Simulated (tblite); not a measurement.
# C2H3BO2 (SMILES OBC#CO) at IPEA1-xTB

What is the vertical singlet–triplet gap of C2H3BO2 at IPEA1-xTB? 

The results are computed with tblite 0.8.0.

### 1 The system as given

C2H3BO2: 8 atoms, total charge 0, spin state singlet. As SMILES, `OBC#CO`. Geometry: relaxed at GFN2-xTB. This is one conformer, not always the lowest.

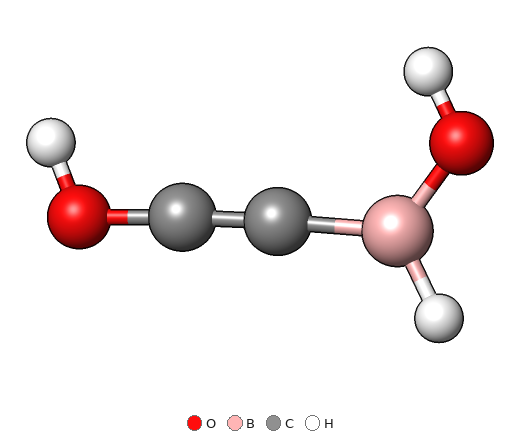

The structure, seen from a chosen angle (oxygen red, boron pink, carbon grey, hydrogen white).

### 2 Energy and gradient at IPEA1-xTB

calc.py

```python
import json
import numpy as np
from ase import Atom, Atoms
from tblite.ase import TBLite
from ase.units import kcal, mol as mol_
from ase.units import Debye

mol = Atoms([
    Atom("O", (0.187850, 2.075390, -0.891970)),
    Atom("B", (0.886770, 1.031200, -0.431540)),
    Atom("C", (0.241290, -0.230010, 0.105040)),
    Atom("C", (-0.235780, -1.250970, 0.537540)),
    Atom("O", (-0.702140, -2.369670, 1.014690)),
    Atom("H", (-0.766410, 1.998740, -0.870240)),
    Atom("H", (2.055140, 1.136110, -0.461190)),
    Atom("H", (-1.666720, -2.390790, 0.997670)),
])
start = mol.get_positions()

mol.calc = TBLite(
    method="IPEA1-xTB",
    multiplicity=1,
    accuracy=0.1,
    spin_polarization=1.0,
)
print(f"Energy: {mol.get_potential_energy() / (kcal / mol_):.6f} kcal/mol")
print(f"Dipole: {np.linalg.norm(mol.get_dipole_moment()) / Debye:.4f} D")
for a, q in zip(mol, mol.get_charges()):
    print(f"{a.symbol}{a.index + 1} {q:+.4f}")
print("Forces (eV/angstrom):")
for a, F in zip(mol, mol.get_forces()):
    print(f"{a.symbol:<2} {F[0]:11.6f} {F[1]:11.6f} {F[2]:11.6f}")
json.dump(dict(energy=mol.get_potential_energy(), forces=mol.get_forces().tolist(), dipole=mol.get_dipole_moment().tolist(), charges=mol.get_charges().tolist(),
               symbols=mol.get_chemical_symbols(), start=start.tolist(), final=mol.positions.tolist()), open("results.json", "w"))
```

Run with:

```console
$ python calc.py
```

The program printed:

```text
------------------------------------------------------------
  cycle        total energy    energy error   density error
------------------------------------------------------------
      1     -17.31886353543  -1.7605888E+01   4.2674464E-01
      2     -17.31835810635   5.0542908E-04   2.8277515E-01
      3     -17.15381292929   1.6454518E-01   2.5323650E-01
      4     -17.50531072422  -3.5149779E-01   4.4994517E-02
      5     -17.52320707281  -1.7896349E-02   9.7630603E-03
      6     -17.52385809232  -6.5101950E-04   2.0672101E-03
      7     -17.52388501205  -2.6919737E-05   5.2290492E-04
      8     -17.52388586480  -8.5274839E-07   3.0491120E-04
      9     -17.52388591001  -4.5208957E-08   1.1783120E-04
     10     -17.52388595579  -4.5779846E-08   5.5756304E-05
     11     -17.52388598285  -2.7055215E-08   2.3622994E-06
     12     -17.52388598288  -3.5363712E-11   6.3733821E-07
------------------------------------------------------------

 total:                                   0.008 sec
Energy: -10996.404474 kcal/mol
Dipole: 4.6505 D
O1 -0.2636
B2 -0.0053
C3 -0.0907
C4 +0.0793
O5 -0.2381
H6 +0.2540
H7 -0.0061
H8 +0.2705
Forces (eV/angstrom):
O     0.452772   -0.360279    0.162755
B     0.063578    0.310302   -0.130773
C    -0.161663    0.510837   -0.225542
C    -0.653703   -1.990330    0.856840
O     0.655085    1.363266   -0.585698
H    -0.636217    0.174015   -0.085631
H     0.538562    0.146009   -0.056184
H    -0.258415   -0.153821    0.064233
```

Wall time 0.37 s (1 thread of Intel Xeon at 2.70GHz, shared host).

### 3 The triplet at the same level

job.py

```python
"""IPEA1-xTB energy and gradient with ASE"""
import json
import numpy as np
from ase import Atoms
from ase.units import Bohr
from tblite.ase import TBLite
from ase.units import Debye

mol = Atoms(["O", "B", "C", "C", "O", "H", "H", "H"], positions=Bohr * np.array([
    [0.354985, 3.921919, -1.685579],
    [1.675752, 1.948686, -0.815492],
    [0.455972, -0.434656, 0.198497],
    [-0.445560, -2.363991, 1.015803],
    [-1.326852, -4.478027, 1.917486],
    [-1.448305, 3.777071, -1.644515],
    [3.883652, 2.146937, -0.871523],
    [-3.149644, -4.517938, 1.885323],
]))
start = mol.get_positions()

mol.calc = TBLite(
    method="IPEA1-xTB",
    charge=0,
    multiplicity=3,
    accuracy=0.1,
    spin_polarization=1.0,
    verbosity=0,
)
print(f"Energy: {mol.get_potential_energy():.6f} eV")
print(f"Dipole: {np.linalg.norm(mol.get_dipole_moment()) / Debye:.4f} D")
print("Charges:", np.round(mol.get_charges(), 4))
print("Forces (eV/angstrom):")
for a, F in zip(mol, mol.get_forces()):
    print(f"{a.symbol:<2} {F[0]:11.6f} {F[1]:11.6f} {F[2]:11.6f}")
json.dump(dict(energy=mol.get_potential_energy(), forces=mol.get_forces().tolist(), dipole=mol.get_dipole_moment().tolist(), charges=mol.get_charges().tolist(),
               symbols=mol.get_chemical_symbols(), start=start.tolist(), final=mol.positions.tolist()), open("results.json", "w"))
```

Run with:

```console
$ python job.py
```

The program printed:

```text
Energy: -472.446629 eV
Dipole: 3.0630 D
Charges: [-0.2547  0.0054 -0.0124  0.0963 -0.2086  0.2618  0.0074  0.1046]
Forces (eV/angstrom):
O     0.802500   -0.861534    0.388133
B     0.221231    1.620151   -0.692112
C     0.921620    2.290745   -0.974252
C    -4.054104   -8.438095    3.580120
O     2.641746    5.339941   -2.248186
H    -0.697440    0.197538   -0.094013
H     0.512037    0.093401   -0.040979
H    -0.347590   -0.242146    0.081290
```

Run time: 0.33 s. Hardware: 1 thread of Intel Xeon at 2.70GHz, shared host.

### 4 Outcome

Level: IPEA1-xTB.

```
                                        quantity         value
                           singlet: total energy  -17.52389 Eh
                          singlet: dipole moment        4.65 D
               singlet: largest force on an atom    2.263 eV/Å
                           triplet: total energy  -17.36209 Eh
                          triplet: dipole moment        3.06 D
               triplet: largest force on an atom   10.023 eV/Å
vertical energy of the triplet above the singlet      4.403 eV
```

At this shape the triplet lies 4.40 eV (425 kJ/mol) above the singlet. The largest force (singlet) is 2.26 eV/Å: the shape isn't a stationary point for this species at this level. Mulliken charges (singlet) run from -0.26 on O1 to +0.27 on H8.
